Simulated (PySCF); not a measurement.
# BH₇SeSi₂: NMR shifts at several levels of theory

Aim: compute the NMR shifts of BH₇SeSi₂ (`B[SiH2][Se][SiH3]`) at several levels, and see how far they spread and what each costs.

The runs use PySCF 2.14.0, with density-fitted response routines of our own; the level of theory stands in each step. All values are computed, except where a source is named. Atoms count from 0, in the outputs and in this text.

### 1 Starting geometry

11 atoms, charge 0, multiplicity 1; geometry from: GFN2-xTB. The atoms were then displaced at random by about 0.01 Å, so the start is not that level's minimum.

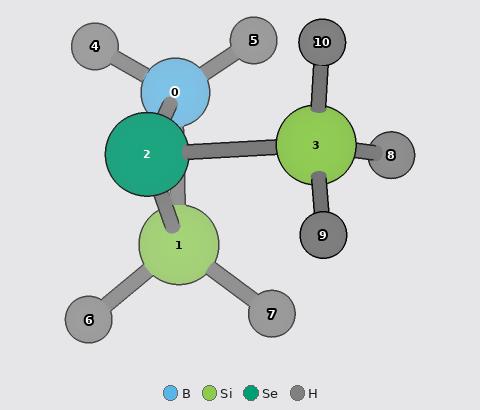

As it starts; boron blue, silicon green, selenium teal, hydrogen grey, atoms numbered.

### 2 Geometry optimisation at PBE0-D3(BJ)/def2-SVP

What the job is given:

```
{"job": {"xc": "PBE0", "basis": "def2-SVP", "d3": "d3bj", "grid": 1, "shake": 0.01, "kind": "geom"}, "charge": 0, "multiplicity": 1}
B     -1.567220     0.632670    -0.456260
Si    -1.430850    -0.991880     0.528570
Se     0.194200     0.821470     0.938170
Si     1.976210     0.262820    -0.430130
H     -2.347930     1.469890    -0.102640
H     -1.157140     0.739480    -1.552720
H     -1.897220    -1.273400     1.890280
H     -0.547620    -2.136450     0.215230
H      1.437700    -0.624860    -1.450140
H      2.921740    -0.424290     0.419710
H      2.456240     1.498720    -0.975820
```

Run with:

```sh
$ OMP_NUM_THREADS=1 python probes_run.py task.json out
```

This one command runs all jobs of the session in turn.

Standard output:

```text
step   0  E = -3008.54208050  max force = 0.026765
step   1  E = -3008.55084081  max force = 0.004779
step   2  E = -3008.55139537  max force = 0.003115
step   3  E = -3008.55155233  max force = 0.001796
step   4  E = -3008.55159936  max force = 0.001386
step   5  E = -3008.55162463  max force = 0.000887
step   6  E = -3008.55163241  max force = 0.000410
optimisation converged
```

Wall time 25 s (1 thread of Intel Xeon 6975P-C, shared host); peak memory 0.51 GiB.

Step by step:

| step | energy from step 0 (eV) | largest force component (eV/Å) |
| --- | --- | --- |
| 0 | 0.0000 | 1.3763 |
| 1 | -0.2384 | 0.2457 |
| 2 | -0.2535 | 0.1602 |
| 3 | -0.2577 | 0.0924 |
| 4 | -0.2590 | 0.0713 |
| 5 | -0.2597 | 0.0456 |
| 6 | -0.2599 | 0.0211 |

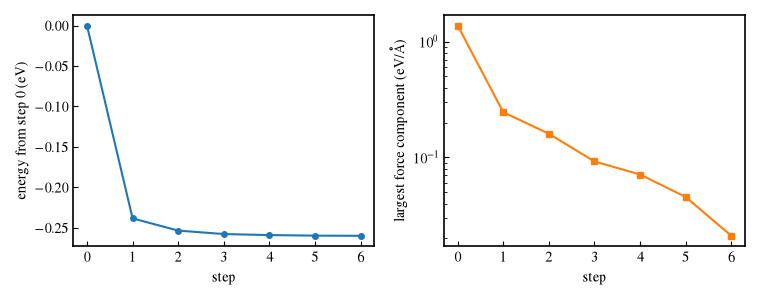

Energy and force, step by step.

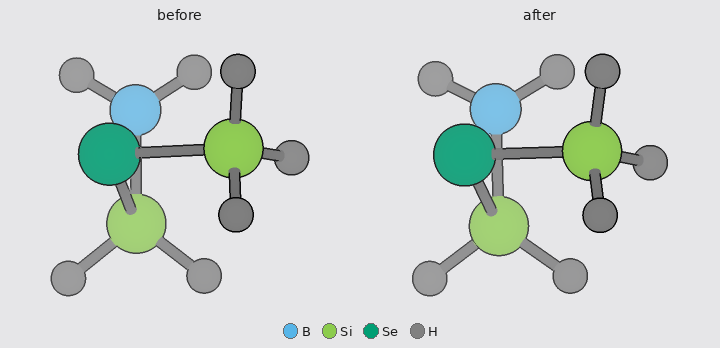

The geometry before (left) and after (right).

Distances of close pairs at the start and the end, largest changes first:

| bond | before (Å) | after (Å) | change (Å) |
| --- | --- | --- | --- |
| Si1–Se2 | 2.469 | 2.390 | -0.079 |
| B0–Si1 | 1.905 | 1.962 | +0.058 |
| Si3–H10 | 1.434 | 1.490 | +0.056 |
| Si3–H9 | 1.445 | 1.491 | +0.046 |
| Si3–H8 | 1.455 | 1.489 | +0.033 |
| B0–H5 | 1.175 | 1.208 | +0.033 |
| B0–Se2 | 2.254 | 2.228 | -0.027 |
| Si1–H6 | 1.467 | 1.492 | +0.025 |

The next job starts from the end point, and lists it.

```csv
at the end point,value
point group (found at 0.08 Å tolerance),C1
"rotational constants (GHz, main isotopes)","3.750, 1.991, 1.648"
dipole moment (D),1.97
```

### 3 Shielding tensors: HF/pcSseg-2

What the job is given:

```
{"job": {"kind": "nmr", "xc": "HF", "basis": "pcSseg-2", "pop": false}, "charge": 0, "multiplicity": 1}
B     -1.499060     0.697568    -0.437285
Si    -1.270803    -0.969434     0.572863
Se     0.174202     0.880207     1.022007
Si     1.848524     0.226356    -0.420746
H     -2.354851     1.455842    -0.046968
H     -1.061230     0.777157    -1.560864
H     -1.970585    -1.282674     1.852306
H     -0.412897    -2.124543     0.174537
H      1.280466    -0.704725    -1.434221
H      2.922978    -0.441397     0.367952
H      2.378296     1.459587    -1.067348
```

Level: GIAO HF/pcSseg-2 NMR shielding, non-relativistic, gas phase.

Standard output:

```text
final grid: 85744 points
cycle   1  E = -3006.4635825575  dE = -9.874e-01  |g| = 6.292e-01  |ddm| = 2.355e+00
cycle   2  E = -3006.5227648113  dE = -5.918e-02  |g| = 2.831e-01  |ddm| = 4.482e-01
cycle   3  E = -3006.5305370168  dE = -7.772e-03  |g| = 6.091e-02  |ddm| = 1.488e-01
cycle   4  E = -3006.5317860048  dE = -1.249e-03  |g| = 1.629e-02  |ddm| = 8.016e-02
cycle   5  E = -3006.5318743111  dE = -8.831e-05  |g| = 4.833e-03  |ddm| = 2.309e-02
cycle   6  E = -3006.5318832612  dE = -8.950e-06  |g| = 1.044e-03  |ddm| = 6.787e-03
cycle   7  E = -3006.5318844524  dE = -1.191e-06  |g| = 3.774e-04  |ddm| = 3.225e-03
cycle   8  E = -3006.5318845853  dE = -1.328e-07  |g| = 1.117e-04  |ddm| = 1.029e-03
cycle   9  E = -3006.5318845987  dE = -1.348e-08  |g| = 4.011e-05  |ddm| = 3.234e-04
cycle  10  E = -3006.5318846003  dE = -1.564e-09  |g| = 1.445e-05  |ddm| = 1.019e-04
cycle  11  E = -3006.5318846005  dE = -2.378e-10  |g| = 4.679e-06  |ddm| = 4.729e-05
converged SCF energy = -3006.5318846005

GIAO shielding tensors (ppm)
atom      isotropic    diamagn.    paramagn.     s11        s22        s33       span
  0 B      132.194     189.125     -56.931    108.943    130.187    157.453     48.510
  1 Si     423.741     876.651    -452.910    407.428    412.295    451.498     44.070
  2 Se    2811.458    3006.604    -195.146   2501.483   2531.580   3401.312    899.829
  3 Si     422.493     874.952    -452.459    383.459    416.288    467.731     84.273
  4 H       29.241      29.229       0.012     24.980     26.585     36.158     11.178
  5 H       29.426      30.098      -0.673     25.352     27.522     35.403     10.051
  6 H       27.867      29.086      -1.219     23.252     25.063     35.287     12.035
  7 H       28.119      30.108      -1.989     23.192     26.742     34.423     11.231
  8 H       28.069      29.889      -1.820     23.637     26.868     33.703     10.065
  9 H       27.410      28.611      -1.201     23.051     24.628     34.551     11.499
 10 H       27.402      28.561      -1.159     23.056     24.654     34.496     11.440
```

It took 17 s on 1 thread of Intel Xeon 6975P-C, shared host; peak memory 1.1 GiB.

The references, computed at this level on geometries of the same kind, shield at (ppm): 1H TMS 31.68, 29Si TMS 383.0, 11B BF3·OEt2 114.5, 77Se Me2Se 1916. Their shielding less the atom's gives the shift. The references are single molecules in the gas phase. Atoms listed in one row are averaged.

| atoms | environment | σ (ppm) | δ (ppm) |
| --- | --- | --- | --- |
| H8, H9, H10 | hydrogen on a silicon bonded to Se | 27.63 | 4.05 |
| H6, H7 | hydrogen on a silicon bonded to B, Se | 27.99 | 3.69 |
| H4, H5 |  | 29.33 | 2.35 |
| B0 |  | 132.2 | -17.7 |
| Si3 | silicon bonded to Se, 3 H | 422.5 | -39.5 |
| Si1 | silicon bonded to B, Se, 2 H | 423.7 | -40.8 |
| Se2 |  | 2811 | -895 |

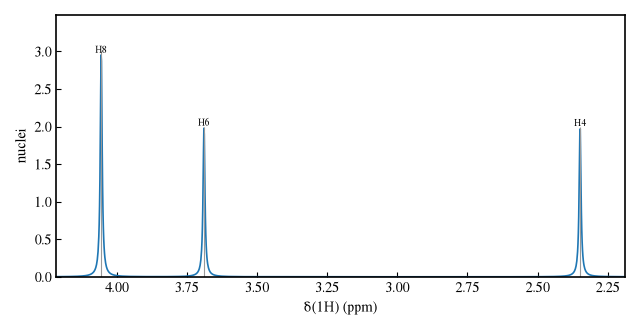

1H lines at the computed shifts, without couplings. Lines are broadened to a width of 0.01 ppm (Lorentzian).

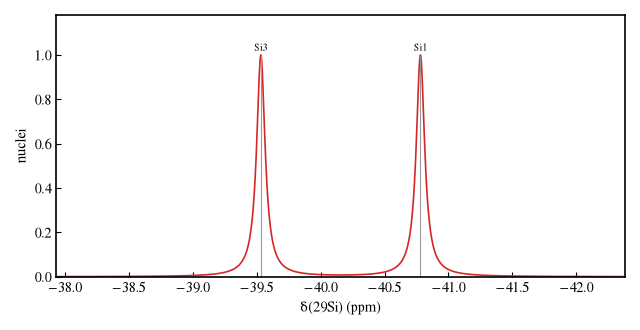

29Si lines at the computed shifts, without couplings. Lines are broadened to a width of 0.08 ppm (Lorentzian).

### 4 Shielding tensors: LDA/pcSseg-2

The job, as its differences from that of step 3:

```diff
@@ -1,2 +1,2 @@
-{"job": {"kind": "nmr", "xc": "HF", "basis": "pcSseg-2", "pop": false}, "charge": 0, "multiplicity": 1}
+{"job": {"kind": "nmr", "xc": "LDA", "basis": "pcSseg-2", "pop": false}, "charge": 0, "multiplicity": 1}
 B     -1.499060     0.697568    -0.437285
```

Method: GIAO LDA/pcSseg-2 NMR shielding, non-relativistic, gas phase.

Standard output:

```text
coarse grid: 42640 points
cycle   1  E = -3003.5601362717  dE = -1.015e+00  |g| = 1.245e+00  |ddm| = 2.539e+00
cycle   2  E = -3003.3935650015  dE =  1.666e-01  |g| = 1.279e+00  |ddm| = 1.350e+00
cycle   3  E = -3003.5925916339  dE = -1.990e-01  |g| = 4.358e-01  |ddm| = 1.321e+00
cycle   4  E = -3003.6505625456  dE = -5.797e-02  |g| = 1.147e-01  |ddm| = 5.078e-01
cycle   5  E = -3003.6538106393  dE = -3.248e-03  |g| = 4.035e-02  |ddm| = 1.477e-01
cycle   6  E = -3003.6543466280  dE = -5.360e-04  |g| = 2.015e-02  |ddm| = 6.520e-02
cycle   7  E = -3003.6544616886  dE = -1.151e-04  |g| = 2.440e-03  |ddm| = 2.124e-02
cycle   8  E = -3003.6544628099  dE = -1.121e-06  |g| = 1.086e-03  |ddm| = 3.726e-03
final grid: 85744 points
cycle   9  E = -3003.6544343487  dE =  7.548e-07  |g| = 2.032e-03  |ddm| = 4.245e-03
cycle  10  E = -3003.6544313444  dE =  3.004e-06  |g| = 3.870e-03  |ddm| = 6.094e-03
cycle  11  E = -3003.6544356031  dE = -4.259e-06  |g| = 2.789e-04  |ddm| = 3.877e-03
cycle  12  E = -3003.6544356204  dE = -1.728e-08  |g| = 4.855e-05  |ddm| = 2.968e-04
cycle  13  E = -3003.6544356213  dE = -9.131e-10  |g| = 6.698e-06  |ddm| = 6.216e-05
converged SCF energy = -3003.6544356213

GIAO shielding tensors (ppm)
atom      isotropic    diamagn.    paramagn.     s11        s22        s33       span
  0 B      117.064     192.139     -75.076     89.541    113.383    148.268     58.727
  1 Si     348.810     880.682    -531.872    302.295    363.309    380.826     78.531
  2 Se    2577.228    3001.959    -424.731   2245.003   2282.224   3204.456    959.453
  3 Si     337.871     880.222    -542.351    267.697    323.582    422.333    154.636
  4 H       28.049      28.522      -0.472     24.044     25.445     34.659     10.614
  5 H       28.232      29.234      -1.002     24.611     26.371     33.715      9.104
  6 H       26.475      28.217      -1.742     21.794     23.836     33.794     12.000
  7 H       26.813      29.189      -2.376     22.013     25.649     32.778     10.765
  8 H       26.706      28.860      -2.154     22.585     25.298     32.234      9.649
  9 H       25.723      27.762      -2.039     21.470     22.781     32.918     11.449
 10 H       25.779      27.675      -1.896     21.594     22.943     32.800     11.206
```

Wall time 28 s (1 thread of Intel Xeon 6975P-C, shared host); peak memory 0.94 GiB.

This run: δ B0 -26.1, Si3 -34.8, Si1 -45.8, Se2 -903, H8 4.70, H6 4.13 ppm (means over like atoms).

### 5 Shielding tensors: PBE/pcSseg-2

The job, as its differences from that of step 4:

```diff
@@ -1,2 +1,2 @@
-{"job": {"kind": "nmr", "xc": "LDA", "basis": "pcSseg-2", "pop": false}, "charge": 0, "multiplicity": 1}
+{"job": {"kind": "nmr", "xc": "PBE", "basis": "pcSseg-2", "pop": false}, "charge": 0, "multiplicity": 1}
 B     -1.499060     0.697568    -0.437285
```

With the program's defaults for keys left out, this is: GIAO PBE/pcSseg-2 NMR shielding, non-relativistic, gas phase.

Standard output:

```text
coarse grid: 42640 points
cycle   1  E = -3008.8999635033  dE = -1.007e+00  |g| = 1.153e+00  |ddm| = 2.530e+00
cycle   2  E = -3008.7567894072  dE =  1.432e-01  |g| = 1.185e+00  |ddm| = 1.281e+00
cycle   3  E = -3008.9374780216  dE = -1.807e-01  |g| = 3.894e-01  |ddm| = 1.224e+00
cycle   4  E = -3008.9829831586  dE = -4.551e-02  |g| = 1.072e-01  |ddm| = 4.634e-01
cycle   5  E = -3008.9861013529  dE = -3.118e-03  |g| = 3.300e-02  |ddm| = 1.363e-01
cycle   6  E = -3008.9864616331  dE = -3.603e-04  |g| = 1.648e-02  |ddm| = 5.479e-02
cycle   7  E = -3008.9865408003  dE = -7.917e-05  |g| = 2.262e-03  |ddm| = 1.792e-02
cycle   8  E = -3008.9865418606  dE = -1.060e-06  |g| = 8.818e-04  |ddm| = 3.297e-03
final grid: 85744 points
cycle   9  E = -3008.9865103097  dE =  3.711e-07  |g| = 1.585e-03  |ddm| = 3.808e-03
cycle  10  E = -3008.9865086358  dE =  1.674e-06  |g| = 2.968e-03  |ddm| = 4.685e-03
cycle  11  E = -3008.9865110617  dE = -2.426e-06  |g| = 2.568e-04  |ddm| = 2.959e-03
cycle  12  E = -3008.9865110765  dE = -1.474e-08  |g| = 4.113e-05  |ddm| = 2.609e-04
cycle  13  E = -3008.9865110771  dE = -6.485e-10  |g| = 7.842e-06  |ddm| = 5.639e-05
converged SCF energy = -3008.9865110771

GIAO shielding tensors (ppm)
atom      isotropic    diamagn.    paramagn.     s11        s22        s33       span
  0 B      118.869     191.887     -73.018     93.766    115.310    147.531     53.765
  1 Si     371.162     880.359    -509.197    334.999    378.800    399.687     64.688
  2 Se    2581.593    3003.303    -421.710   2257.595   2294.665   3192.520    934.925
  3 Si     360.544     879.668    -519.125    301.143    346.850    433.638    132.495
  4 H       28.537      28.836      -0.299     24.539     25.983     35.088     10.548
  5 H       28.696      29.837      -1.141     25.062     26.822     34.203      9.141
  6 H       27.091      28.822      -1.731     22.471     24.523     34.279     11.807
  7 H       27.385      29.903      -2.518     22.595     26.274     33.286     10.692
  8 H       27.251      29.616      -2.365     23.137     25.858     32.757      9.620
  9 H       26.346      28.382      -2.036     22.143     23.449     33.445     11.302
 10 H       26.404      28.312      -1.908     22.258     23.613     33.339     11.081
```

Run time: 33 s. Hardware: 1 thread of Intel Xeon 6975P-C, shared host; peak memory 1.1 GiB.

In short: δ B0 -26.2, Si3 -37.1, Si1 -47.7, Se2 -903, H8 4.51, H6 3.94 ppm (means over like atoms).

### 6 Nuclear shieldings: BLYP/pcSseg-2

The job, as its differences from that of step 5:

```diff
@@ -1,2 +1,2 @@
-{"job": {"kind": "nmr", "xc": "PBE", "basis": "pcSseg-2", "pop": false}, "charge": 0, "multiplicity": 1}
+{"job": {"kind": "nmr", "xc": "BLYP", "basis": "pcSseg-2", "pop": false}, "charge": 0, "multiplicity": 1}
 B     -1.499060     0.697568    -0.437285
```

Method: GIAO BLYP/pcSseg-2 NMR shielding, non-relativistic, gas phase.

Standard output:

```text
coarse grid: 42640 points
cycle   1  E = -3009.6141142843  dE = -1.010e+00  |g| = 1.162e+00  |ddm| = 2.521e+00
cycle   2  E = -3009.4696898705  dE =  1.444e-01  |g| = 1.198e+00  |ddm| = 1.311e+00
cycle   3  E = -3009.6558198999  dE = -1.861e-01  |g| = 3.886e-01  |ddm| = 1.239e+00
cycle   4  E = -3009.7010473812  dE = -4.523e-02  |g| = 1.095e-01  |ddm| = 4.640e-01
cycle   5  E = -3009.7042592422  dE = -3.212e-03  |g| = 3.385e-02  |ddm| = 1.367e-01
cycle   6  E = -3009.7046368272  dE = -3.776e-04  |g| = 1.696e-02  |ddm| = 5.601e-02
cycle   7  E = -3009.7047184449  dE = -8.162e-05  |g| = 2.546e-03  |ddm| = 1.868e-02
cycle   8  E = -3009.7047198566  dE = -1.412e-06  |g| = 9.213e-04  |ddm| = 3.684e-03
final grid: 85744 points
cycle   9  E = -3009.7047058395  dE =  3.965e-07  |g| = 1.644e-03  |ddm| = 3.912e-03
cycle  10  E = -3009.7047040045  dE =  1.835e-06  |g| = 3.136e-03  |ddm| = 4.950e-03
cycle  11  E = -3009.7047066367  dE = -2.632e-06  |g| = 3.057e-04  |ddm| = 3.128e-03
cycle  12  E = -3009.7047066575  dE = -2.080e-08  |g| = 4.729e-05  |ddm| = 3.064e-04
cycle  13  E = -3009.7047066584  dE = -8.640e-10  |g| = 7.700e-06  |ddm| = 6.230e-05
converged SCF energy = -3009.7047066584

GIAO shielding tensors (ppm)
atom      isotropic    diamagn.    paramagn.     s11        s22        s33       span
  0 B      114.918     189.586     -74.667     89.824    112.050    142.880     53.056
  1 Si     356.888     879.843    -522.954    323.123    361.611    385.931     62.808
  2 Se    2547.362    3003.593    -456.231   2199.015   2246.117   3196.953    997.939
  3 Si     347.165     879.124    -531.958    288.301    332.618    420.576    132.275
  4 H       28.808      29.077      -0.269     24.927     26.323     35.173     10.245
  5 H       28.976      29.954      -0.978     25.486     27.090     34.351      8.865
  6 H       27.382      29.006      -1.624     22.860     24.876     34.410     11.550
  7 H       27.686      30.031      -2.345     22.994     26.608     33.456     10.462
  8 H       27.545      29.793      -2.248     23.537     26.136     32.960      9.423
  9 H       26.635      28.596      -1.961     22.498     23.785     33.622     11.124
 10 H       26.700      28.532      -1.832     22.612     23.952     33.534     10.922
```

Run time: 33 s. Hardware: 1 thread of Intel Xeon 6975P-C, shared host; peak memory 1.1 GiB.

Key values: δ B0 -23.8, Si3 -37.5, Si1 -47.2, Se2 -950, H8 4.42, H6 3.84 ppm (means over like atoms).

### 7 NMR shieldings: BP86/pcSseg-2

The job, as its differences from that of step 6:

```diff
@@ -1,2 +1,2 @@
-{"job": {"kind": "nmr", "xc": "BLYP", "basis": "pcSseg-2", "pop": false}, "charge": 0, "multiplicity": 1}
+{"job": {"kind": "nmr", "xc": "BP86", "basis": "pcSseg-2", "pop": false}, "charge": 0, "multiplicity": 1}
 B     -1.499060     0.697568    -0.437285
```

Method: GIAO BP86/pcSseg-2 NMR shielding, non-relativistic, gas phase.

Standard output:

```text
coarse grid: 42640 points
cycle   1  E = -3009.9511498314  dE = -1.008e+00  |g| = 1.138e+00  |ddm| = 2.516e+00
cycle   2  E = -3009.8205649385  dE =  1.306e-01  |g| = 1.155e+00  |ddm| = 1.230e+00
cycle   3  E = -3009.9895439032  dE = -1.690e-01  |g| = 3.738e-01  |ddm| = 1.167e+00
cycle   4  E = -3010.0309981025  dE = -4.145e-02  |g| = 1.067e-01  |ddm| = 4.459e-01
cycle   5  E = -3010.0341662373  dE = -3.168e-03  |g| = 3.179e-02  |ddm| = 1.318e-01
cycle   6  E = -3010.0345028034  dE = -3.366e-04  |g| = 1.554e-02  |ddm| = 5.181e-02
cycle   7  E = -3010.0345718887  dE = -6.909e-05  |g| = 2.230e-03  |ddm| = 1.693e-02
cycle   8  E = -3010.0345729242  dE = -1.035e-06  |g| = 8.444e-04  |ddm| = 3.201e-03
final grid: 85744 points
cycle   9  E = -3010.0345385387  dE =  3.230e-07  |g| = 1.507e-03  |ddm| = 3.716e-03
cycle  10  E = -3010.0345369926  dE =  1.546e-06  |g| = 2.821e-03  |ddm| = 4.454e-03
cycle  11  E = -3010.0345392262  dE = -2.234e-06  |g| = 2.580e-04  |ddm| = 2.805e-03
cycle  12  E = -3010.0345392407  dE = -1.442e-08  |g| = 4.103e-05  |ddm| = 2.548e-04
cycle  13  E = -3010.0345392413  dE = -6.480e-10  |g| = 7.302e-06  |ddm| = 5.491e-05
converged SCF energy = -3010.0345392413

GIAO shielding tensors (ppm)
atom      isotropic    diamagn.    paramagn.     s11        s22        s33       span
  0 B      118.451     191.623     -73.172     93.686    114.773    146.893     53.207
  1 Si     367.942     880.470    -512.527    333.040    374.867    395.921     62.881
  2 Se    2574.568    3003.555    -428.987   2245.490   2286.724   3191.489    945.999
  3 Si     358.045     879.761    -521.715    299.235    344.281    430.620    131.386
  4 H       28.591      28.901      -0.310     24.637     26.059     35.077     10.440
  5 H       28.745      29.905      -1.160     25.130     26.874     34.230      9.100
  6 H       27.148      28.871      -1.722     22.559     24.590     34.296     11.737
  7 H       27.435      29.967      -2.532     22.660     26.333     33.312     10.652
  8 H       27.296      29.696      -2.400     23.191     25.908     32.790      9.599
  9 H       26.408      28.421      -2.013     22.229     23.518     33.476     11.247
 10 H       26.463      28.343      -1.880     22.340     23.673     33.376     11.036
```

Run time: 33 s. Hardware: 1 thread of Intel Xeon 6975P-C, shared host; peak memory 1.1 GiB.

Key values: δ B0 -25.1, Si3 -36.0, Si1 -45.9, Se2 -903, H8 4.51, H6 3.94 ppm (means over like atoms).

### 8 Shielding tensors: OPBE/pcSseg-2

The job, as its differences from that of step 7:

```diff
@@ -1,2 +1,2 @@
-{"job": {"kind": "nmr", "xc": "BP86", "basis": "pcSseg-2", "pop": false}, "charge": 0, "multiplicity": 1}
+{"job": {"kind": "nmr", "xc": "OPBE", "basis": "pcSseg-2", "pop": false}, "charge": 0, "multiplicity": 1}
 B     -1.499060     0.697568    -0.437285
```

Level: GIAO OPBE/pcSseg-2 NMR shielding, non-relativistic, gas phase.

Standard output:

```text
coarse grid: 42640 points
cycle   1  E = -3010.2329680825  dE = -1.036e+00  |g| = 9.166e-01  |ddm| = 2.571e+00
cycle   2  E = -3010.1308497747  dE =  1.021e-01  |g| = 8.663e-01  |ddm| = 1.138e+00
cycle   3  E = -3010.2544076951  dE = -1.236e-01  |g| = 3.536e-01  |ddm| = 1.075e+00
cycle   4  E = -3010.2941340286  dE = -3.973e-02  |g| = 8.099e-02  |ddm| = 3.974e-01
cycle   5  E = -3010.2956691649  dE = -1.535e-03  |g| = 2.894e-02  |ddm| = 1.079e-01
cycle   6  E = -3010.2959550620  dE = -2.859e-04  |g| = 1.347e-02  |ddm| = 4.667e-02
cycle   7  E = -3010.2960039342  dE = -4.887e-05  |g| = 1.590e-03  |ddm| = 1.399e-02
cycle   8  E = -3010.2960043866  dE = -4.524e-07  |g| = 7.118e-04  |ddm| = 2.337e-03
final grid: 85744 points
cycle   9  E = -3010.2959629241  dE =  1.141e-07  |g| = 1.224e-03  |ddm| = 3.890e-03
cycle  10  E = -3010.2959620493  dE =  8.748e-07  |g| = 2.138e-03  |ddm| = 3.440e-03
cycle  11  E = -3010.2959633892  dE = -1.340e-06  |g| = 1.503e-04  |ddm| = 2.141e-03
cycle  12  E = -3010.2959633939  dE = -4.645e-09  |g| = 3.176e-05  |ddm| = 1.589e-04
cycle  13  E = -3010.2959633942  dE = -3.174e-10  |g| = 1.097e-05  |ddm| = 4.783e-05
converged SCF energy = -3010.2959633942

GIAO shielding tensors (ppm)
atom      isotropic    diamagn.    paramagn.     s11        s22        s33       span
  0 B      124.067     194.731     -70.664    100.805    119.415    151.982     51.177
  1 Si     400.447     881.101    -480.654    369.926    407.651    423.763     53.837
  2 Se    2611.321    3005.521    -394.200   2309.807   2339.389   3184.769    874.962
  3 Si     391.864     880.132    -488.268    341.218    378.221    456.153    114.935
  4 H       28.512      28.762      -0.250     24.470     25.953     35.113     10.643
  5 H       28.631      30.265      -1.634     24.874     26.782     34.237      9.364
  6 H       27.146      29.018      -1.872     22.524     24.631     34.283     11.759
  7 H       27.373      30.320      -2.947     22.510     26.335     33.276     10.766
  8 H       27.243      30.018      -2.775     23.018     25.916     32.795      9.777
  9 H       26.462      28.614      -2.152     22.266     23.586     33.533     11.267
 10 H       26.507      28.551      -2.044     22.373     23.739     33.410     11.037
```

Run time: 33 s. Hardware: 1 thread of Intel Xeon 6975P-C, shared host; peak memory 1.1 GiB.

This run: δ B0 -26.3, Si3 -36.3, Si1 -44.9, Se2 -869, H8 4.46, H6 3.94 ppm (means over like atoms).

(Part 1 of 2 ends here.)
